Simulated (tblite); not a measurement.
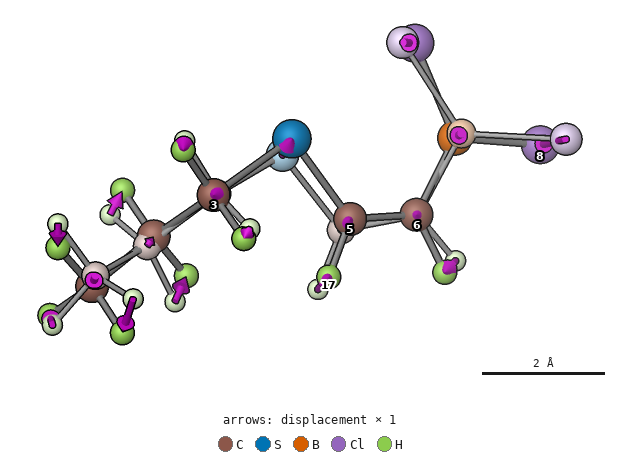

This is a relaxation of C₅H₉BCl₂S. The starting structure is drawn faded, the final one solid; purple arrows show the displacements, at their true length. The two geometries are superimposed by the best rigid fit.

The picture is a ball-and-stick view, seen at a tilt.

Method: tblite, GFN2-xTB geometry optimisation, gas phase. 

Q: What did the optimiser do to the structure, and how much energy did it gain?

A: A Cl atom moves most after the best rigid fit: 2.13 Å. By element the largest moves are Cl 2.13 Å, H 1.64 Å, C 0.99 Å, S 0.75 Å, B 0.45 Å. Among the contacts that change: Cl–S 2.743 → 3.028 Å, B–Cl 1.852 → 1.729 Å, C–S 1.774 → 1.726 Å, C–S 1.786 → 1.833 Å. Bond angles that change, for instance: C–S–C 114.5° → 99.4°, S–C–H 124.2° → 113.0°, C–C–H 103.4° → 110.8°. Among other motions, groups turn about C–S by about 45°, B–C by about 30°. The energy falls by 1.260 eV in 103 geometry steps.

The GFN2-xTB geometry optimisation behind this (18 atoms in its input) took 1 s of wall time on one thread of Intel Xeon 6975P-C, with a peak memory of 0.18 GiB. The host was shared, so the time is rough.
